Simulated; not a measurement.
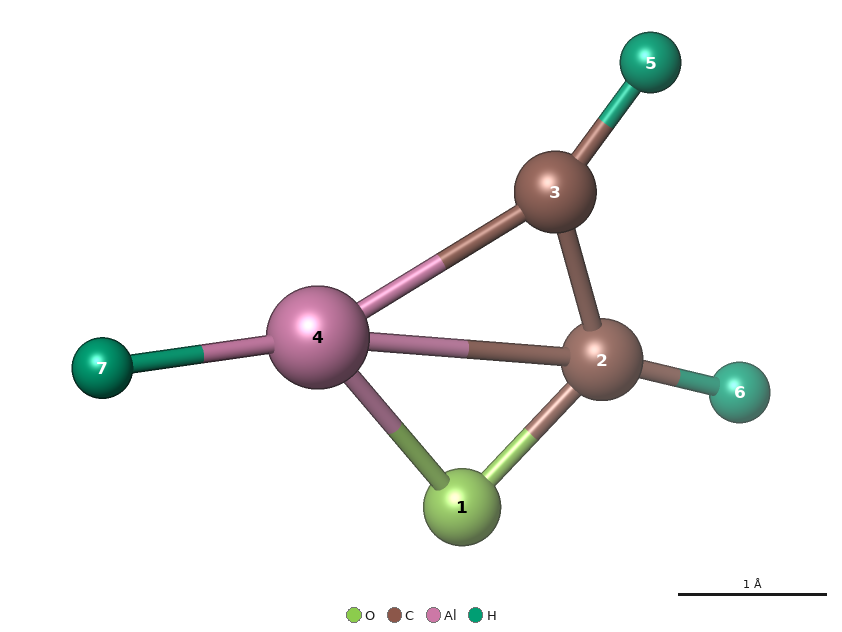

Orthographic view. Atoms fade into the background with distance from the viewer. The geometry was computed by an optimisation with PBE-D4/def2-SVP. No frequency run is at hand to confirm it as a minimum.

Write a Z-matrix (Å, degrees) in the order of the atom numbers, with these reference atoms: 2 to 1; 3 to 2, 1; 4 to 1, 2, 3; 5 to 3, 2, 1; 6 to 2, 3, 5; 7 to 4, 1, 2.

```
O  
C    1   1.378
C    2   1.372   1   116.8
Al   1   1.826   2    84.3   3     0.1
H    3   1.095   2   125.4   1   180.0
H    2   1.111   3   128.1   5     0.0
H    4   1.593   1   128.4   2   179.9
```

Cost: the calculation behind this (7 atoms in its input) needed 23 s on 2 threads of Arm Neoverse V2. The host was shared with other jobs. The program was a development build.
